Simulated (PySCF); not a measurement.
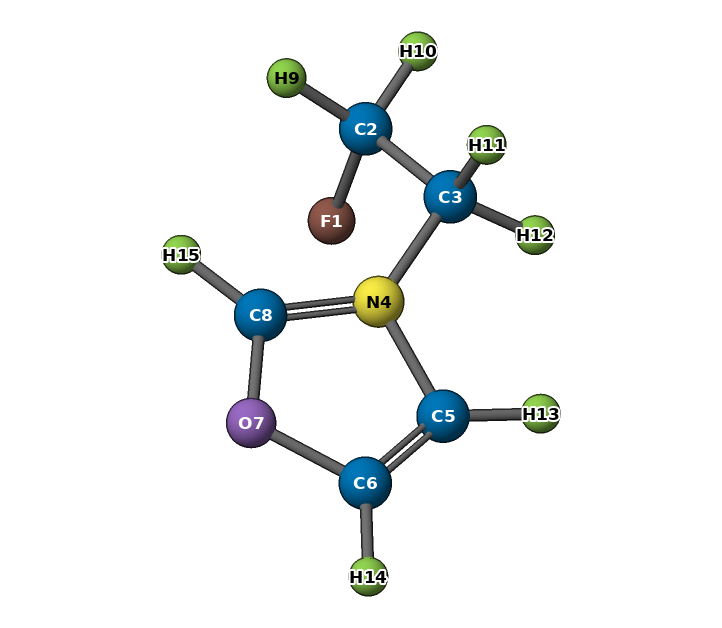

The questions are on isotropic NMR shieldings of the H atoms. State: charge +1, singlet. Geometry: a frame of a GFN2-xTB molecular-dynamics simulation, not a minimum. Properties computed with GIAO PBE0/pcSseg-1 NMR shielding, non-relativistic, gas phase (PySCF 2.14.0).

List the isotropic NMR shieldings of the H atoms.

| atom | σ (ppm) |
| --- | --- |
| H9 | 26.30 |
| H10 | 26.55 |
| H11 | 27.23 |
| H12 | 26.84 |
| H13 | 24.50 |
| H14 | 22.55 |
| H15 | 22.80 |

Time and hardware: the PBE0/pcSseg-1 NMR shielding run behind this (15 atoms in its input) took 52 s of wall time on one thread (processor not recorded).
